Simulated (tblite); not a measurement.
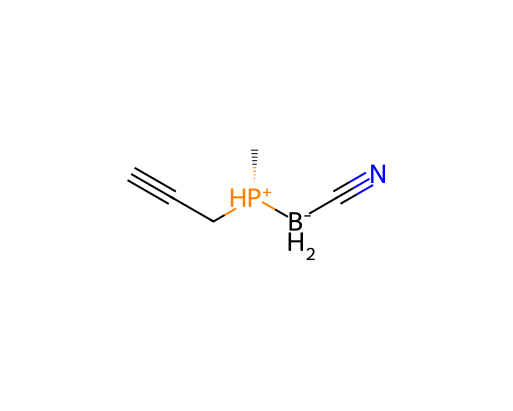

The picture comes from a calculation with tblite.

A structural formula.

Transcribe the drawing into SMILES.

C#CC[P@H+](C)[BH2-]C#N

What is the molecular formula?

C5H9BNP.

An optimisation with GFN2-xTB gave a structure of which point group?

C1.
